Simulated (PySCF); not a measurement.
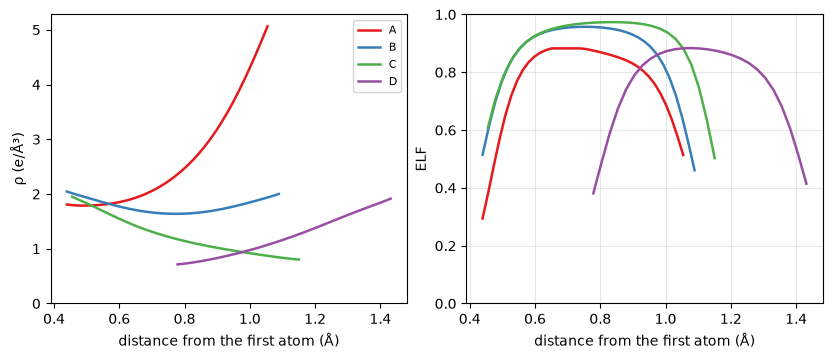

C$_{3}$H$_{8}$Cl$_{2}$OSi. Total electron density and electron localisation function along straight lines between neighbouring atoms. The curves leave out the atomic cores.

Geometry: GFN2-xTB.

All numbers below come from PySCF 2.14.0, PBE0/pcSseg-1, SCF density, gas phase, non-relativistic.

Input

```
{"job": {"kind": "nmr", "xc": "PBE0", "basis": "pcSseg-1"}, "charge": 0, "multiplicity": 1}
C     -0.419640     1.830760     1.038669
O     -0.391050     1.049803    -0.129261
C      0.285609    -0.197934    -0.009259
C     -0.530851    -1.242827     0.750200
Si     0.618126    -0.629558    -1.847732
Cl     2.076316     0.572391    -2.529825
Cl     1.203679    -2.557797    -2.006132
H      0.592197     1.993279     1.429464
H     -1.034325     1.373343     1.820773
H     -0.855165     2.787181     0.755728
H      1.232656    -0.036805     0.533277
H     -0.024574    -2.203266     0.710417
H     -0.654088    -0.962774     1.794239
H     -1.514753    -1.343926     0.299096
H     -0.588549    -0.423881    -2.631567
```

Run with:

```sh
OMP_NUM_THREADS=1 python probes_run.py task.json out
```

### Which curve belongs to which contact (C–C, C–O, C–Si and Si–Cl)? The first atom named is at distance zero.

Curve A: C–O (1.41 Å): the density is about 2.1 e/Å³ at the midpoint, with its minimum of 1.8 e/Å³ about 0.5 Å from C; the ELF peaks at about 0.90 between the atoms, as expected for a polar covalent bond. Curve B: C–C (1.53 Å): the density is about 1.6 e/Å³ at the midpoint; the ELF peaks at about 0.95 between the atoms: a covalent bond. Curve C: C–Si (1.92 Å): the density is about 0.96 e/Å³ at the midpoint; the ELF peaks at about 1 between the atoms (localised, covalent bonding). Curve D: Si–Cl (2.01 Å): the density is about 0.98 e/Å³ at the midpoint; the ELF peaks at about 0.90 between the atoms: a polar covalent bond.

Cost: the PBE0/pcSseg-1 NMR shielding run behind this (15 atoms in its input) took 58 s of wall time on one thread of Arm Neoverse V1, with a peak memory of 0.82 GiB. The host was shared with other jobs.
